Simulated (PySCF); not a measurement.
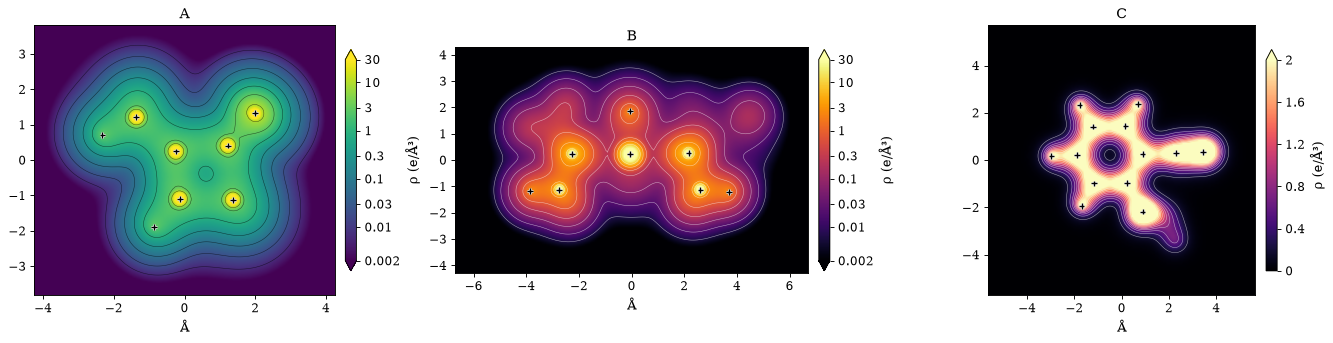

The total electron density of 3 systems, each on a plane through atoms (crosses mark nuclei in the plane).

Method: PBE0/pcSseg-1, SCF density, gas phase, non-relativistic in PySCF 2.14.0.

System 1: C8H25AlN2, the plane of atoms N7, Al6 and H24. Geometry: PBE0-D3(BJ)/def2-SVP.

```xyz
36

C     2.9517    1.6606   -0.5066
C     3.0848    0.3938    0.3126
N     2.2867   -0.7525   -0.1553
C     2.5189   -1.8774    0.7469
C     2.6096   -1.1359   -1.5253
Al    0.1009   -0.3511   -0.0493
N    -2.0792   -0.0248    0.1547
C    -2.5220   -0.8330    1.2853
C    -2.6942   -0.4810   -1.0867
C    -2.2668    1.4165    0.3816
C    -3.6976    1.8939    0.5753
H     3.5255    2.4631   -0.0201
H     1.9024    1.9780   -0.5815
H     3.3465    1.5468   -1.5269
H     2.7577    0.5926    1.3448
H     4.1501    0.0864    0.3615
H     2.2066   -1.5986    1.7635
H     1.9149   -2.7363    0.4266
H     3.5882   -2.1625    0.7640
H     2.0034   -2.0100   -1.8013
H     3.6813   -1.3911   -1.6348
H     2.3562   -0.3220   -2.2159
H    -0.1746   -1.9332   -0.3025
H     0.3178    0.2309    1.4554
H     0.1242    0.6383   -1.3349
H    -2.0386   -0.4703    2.2033
H    -2.2097   -1.8746    1.1223
H    -3.6188   -0.8083    1.4163
H    -3.7974   -0.4277   -1.0542
H    -2.3959   -1.5230   -1.2703
H    -2.3248    0.1311   -1.9214
H    -1.8058    1.9299   -0.4769
H    -1.6552    1.6767    1.2603
H    -3.6995    2.9839    0.7241
H    -4.3320    1.6831   -0.2989
H    -4.1737    1.4434    1.4593
```

System 2: C8H6N2, the plane of atoms C6, C5 and H14. Geometry: GFN2-xTB.

```xyz
16

C    -2.7260   -0.2380   -0.4176
N    -1.7798   -0.8164    0.1658
C    -0.4487   -0.4936    0.0517
C     0.4764   -1.5064   -0.2057
C     1.8278   -1.2310   -0.2350
C     2.2937    0.0528    0.0227
C     1.3992    1.0649    0.3026
C     0.0277    0.8076    0.3083
C    -0.8744    1.8545    0.5938
N    -1.5960    2.7178    0.8198
H    -3.7339   -0.5496   -0.1834
H    -2.6071    0.5475   -1.1675
H     0.1074   -2.5022   -0.3969
H     2.5286   -2.0234   -0.4509
H     3.3531    0.2579    0.0116
H     1.7443    2.0665    0.5142
```

System 3: C5H6O (SMILES CC1=CCC1=O), the plane of atoms C3, C2 and C5. Geometry: GFN2-xTB.

```xyz
12

C     1.8387    0.1301    0.1976
C     0.3717   -0.0091    0.0540
C    -0.5397   -0.9561    0.3373
C    -1.7330   -0.1768   -0.1672
C    -0.6707    0.8991   -0.4853
O    -0.7075    1.9941   -0.9649
H     2.0702    0.9931    0.8210
H     2.2922    0.3004   -0.7783
H     2.2708   -0.7624    0.6443
H    -0.4767   -1.9374    0.7716
H    -2.2443   -0.5888   -1.0365
H    -2.4704    0.1129    0.5805
```

Q: Match each panel to its system.

A: Panel A is system 3, C5H6O: the plane holds C, O and H. C–O (1.20 Å): the density is about 3.4 e/Å³ at the midpoint. Panel B is system 1, C8H25AlN2: the plane holds N, C, Al and H. C–N (1.46 Å): ρ is about 1.9 e/Å³ halfway. Panel C is system 2, C8H6N2: the plane holds N, C and H. C–N (1.15 Å): ρ is about 3.5 e/Å³ halfway.

Timing: 3 timed runs behind this (PBE0/pcSseg-1 NMR shielding; inputs of 12 to 36 atoms) took 14 s to 2.4 min of wall time each, on one thread of Arm Neoverse V1. The hosts were shared with other jobs.
